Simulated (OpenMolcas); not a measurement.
**SiHClO (SMILES O[Si]Cl) in OpenMolcas**

Aim: the energy of SiHClO.

The calculation is run with OpenMolcas 26.06.

7 further runs of the same task are left out: 7 set aside as unsound or not needed.

## Step 1: The structure to begin with

SiHClO: 4 atoms, total charge 0, spin state singlet. SMILES: `O[Si]Cl`. Geometry: relaxed at PBE0-D4/def2-TZVP.

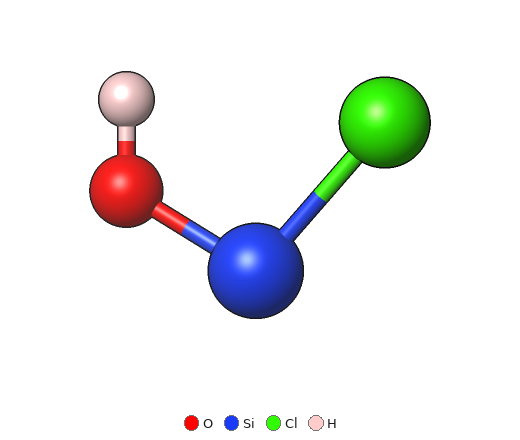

The structure, seen from a chosen angle (oxygen red, silicon blue, chlorine green, hydrogen pink).

## Step 2: The input as written

calc.input reads:

```
* ClHOSi MP2

&gateway
 coord
 4
 angstrom
 O       -0.911800       0.450200      -0.308700
 Si      -0.434200      -0.789700       0.647000
 Cl       1.662300      -0.701000       0.421400
 H       -0.260800       0.980400      -0.780000
 basis = 6-31G(d)
 group = NoSym

&seward
 relativistic = R02E00

&scf
 prorbitals = 1 1

&mbpt2
 frozen = 11
```

Command:

```
$ export MOLCAS_MEM=1860
$ pymolcas calc.input > calc.log
```

Log:

```text
--- Start Module: gateway ---

                                              &GATEWAY

                       available to each process: 1.9 GB of memory, 1 thread

 ###############################################################################
 ###    ERROR: Basis set file <dir>)
 ###    does not exist!                                                      ###
 ###    (1) For a valence basis set: check the spelling of                   ###
 ###    the basis set label and that the basis set file is                   ###
 ###    present in the basis set library directory.                          ###
 ###    (2) For an external auxiliary basis set: check that                  ###
 ###    the basis set file is present in the appropiate basis                ###
 ###    set library subdirectory.                                            ###
 ###############################################################################
--- Stop Module: gateway /rc=_RC_INPUT_ERROR_ ---

.####################.
.# User input error #.
.####################.

    Timing: Wall=0.03 User=0.02 System=0.02
```

Wall time 0.28 s (1 thread of Arm Neoverse V1, shared host).

## Step 3: Diagnosis

The program refused the input.

The log says `does not exist`. The fault: the input names a basis that the program doesn't know.
